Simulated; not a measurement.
# 1T-ZrS2 zigzag nanoribbon, bare edges, Se on S sites: a series in width

How do forces, charges and cost change as the structure grows and the share of atoms at its surface or edge shifts?

Computed with an electronic-structure code: Kohn-Sham DFT, PBE, PAW (set soft_2, large core). Every run is a single point, with the atoms held where the recipe put them (cutoff of the plane-wave runs 420 eV, gaussian smearing of 0.025 eV).

First member: 1T-ZrS2 (a = 3.66 Å), rectangular cell with x along the zigzag direction; strip nominally 6 Å wide, 16 periods, 10 Å of vacuum, 8 of 64 S replaced by Se at random; not relaxed, displaced by a Gaussian of 0.02 Å.

Last member: 1T-ZrS2 (a = 3.66 Å), rectangular cell with x along the zigzag direction; strip nominally 33 Å wide, 2 periods, 10 Å of vacuum, 5 of 42 S replaced by Se at random; not relaxed, displaced by a Gaussian of 0.02 Å.

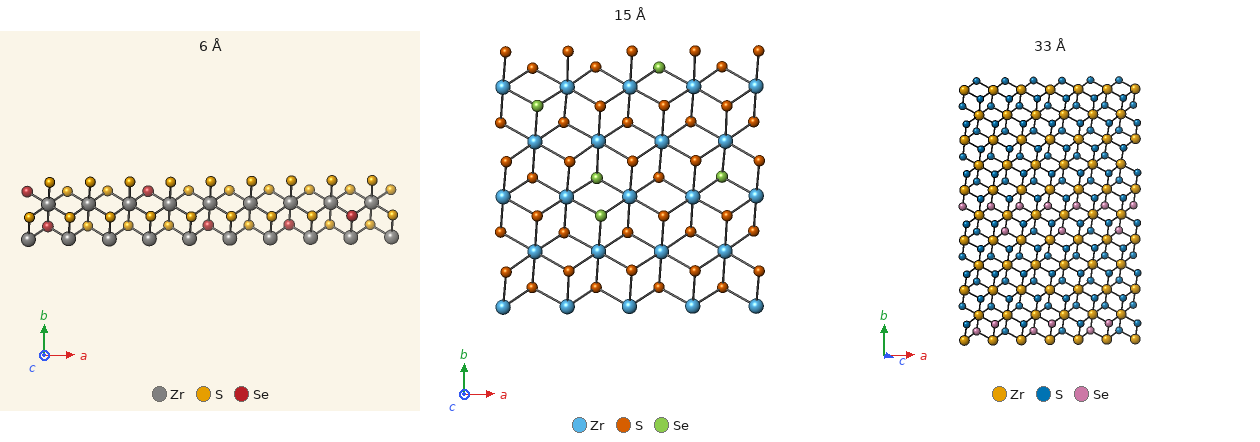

Three members of the series, labelled by width. Drawn is a stretch of 33 Å of the 59 Å that the cell measures along a, seen along the normal of the ab plane. 3×1×1 cells are drawn.

The members:

| width (Å) | reduced formula | atoms | valence electrons | k-mesh | basis |
| --- | --- | --- | --- | --- | --- |
| 6 | Zr4SeS7 | 96 | 768 | 1×1×1 | support functions |
| 8 | Zr24Se5S35 | 64 | 528 | 1×1×1 | plane waves |
| 10 | Zr22Se4S29 | 110 | 924 | 1×1×1 | support functions |
| 15 | Zr4SeS7 | 60 | 480 | 1×1×1 | plane waves |
| 18 | Zr12Se3S19 | 68 | 552 | 1×1×1 | plane waves |
| 33 | Zr22Se5S37 | 64 | 516 | 1×1×1 | plane waves |

**Question.** How do the results, the time and the memory go along the series?

Results; charges are mean Löwdin charges in e:

| width (Å) | r.m.s. force (eV/Å) | q(Zr) | q(S) | q(Se) |
| --- | --- | --- | --- | --- |
| 6 | 1.34 | - | - | - |
| 8 | 0.888 | +0.70 | -0.35 | -0.26 |
| 10 | 0.853 | - | - | - |
| 15 | 0.751 | +0.73 | -0.31 | -0.22 |
| 18 | 0.750 | +0.75 | -0.35 | -0.23 |
| 33 | 0.615 | +0.84 | -0.38 | -0.27 |

The projection misses up to 0.054 e an atom, so the charges add up to more than the cell's charge. Each mean runs over all atoms of an element, whatever their surroundings.

Bonds in each cell, which the recipe sets and DFT didn't move; cutoffs follow each cell's own g(r) within set bounds (mean length in Å, and neighbours of the second kind about the first):

| width (Å) | S-Zr length | S-Zr count | Se-Zr length | Se-Zr count |
| --- | --- | --- | --- | --- |
| 6 | 2.569 | 2.18 | 2.565 | 2.75 |
| 8 | 2.571 | 2.80 | 2.555 | 2.80 |
| 10 | 2.568 | 3.00 | 2.570 | 3.00 |
| 15 | 2.568 | 2.69 | 2.577 | 2.80 |
| 18 | 2.570 | 2.90 | 2.575 | 3.00 |
| 33 | 2.571 | 2.95 | 2.585 | 3.00 |

Cost on 8 threads of Arm Neoverse V2, shared host:

| width (Å) | atoms | basis | k-mesh | SCF cycles | time | host memory (GiB) | Δ force from the first basis (meV/Å) |
| --- | --- | --- | --- | --- | --- | --- | --- |
| 6 | 96 | support functions | 1×1×1 | 39 | 6.6 min | 10 | - |
| 8 | 64 | plane waves | 1×1×1 | 26 | 70 s | 6.4 | - |
| 8 | 64 | support functions | 1×1×1 | 29 | 4.3 min | 7.1 | 0.34 |
| 10 | 110 | support functions | 1×1×1 | 32 | 6.6 min | 9.3 | - |
| 15 | 60 | plane waves | 1×1×1 | 27 | 59 s | 4.6 | - |
| 15 | 60 | support functions | 1×1×1 | 52 | 3.1 min | 5.6 | 0.31 |
| 18 | 68 | plane waves | 1×1×1 | 22 | 70 s | 5.2 | - |
| 18 | 68 | support functions | 1×1×1 | 27 | 3 min | 6.2 | 0.33 |
| 33 | 64 | plane waves | 1×1×1 | 29 | 40 s | 4.1 | - |
| 33 | 64 | support functions | 1×1×1 | 45 | 3.4 min | 5.1 | 0.32 |

Times include the outputs that each run asked for, on hosts shared with other jobs.

**Reading.** The mean charge on Zr goes steadily from +0.70 e at 8 to +0.84 e at 33 Å. Support functions take 2.6 to 5.2 times the wall time of plane waves (the times hold unlike extra outputs; shared hosts, so rough). The r.m.s. force goes from 1.3 eV/Å at 6 to 0.62 eV/Å at 33 Å. The composition changes with the cut, as the formulas show, and that bears on charges and levels too. The length sampled along the periodic direction differs among the members, which bears on levels, charges and forces too. 5 of the 6 members have partly filled levels at the Fermi energy, as cut bonds or an unbalanced electron count at the surface can give; spin polarisation, left out here, could split them.

**Limits.** Beside vacuum, support functions can miss their usual error bounds without a warning. The runs have no spin polarisation, so any moments at edges, vacancies or dangling bonds can't form in them. Some meshes are too coarse along the periodic directions to show band edges or a metallic band. The random displacements of the recipe add to the forces of every member.

[Hosts, paths, dates, database ids (printed as entryN), source tags and the programs' standing remarks are cut or masked in the printed files.]
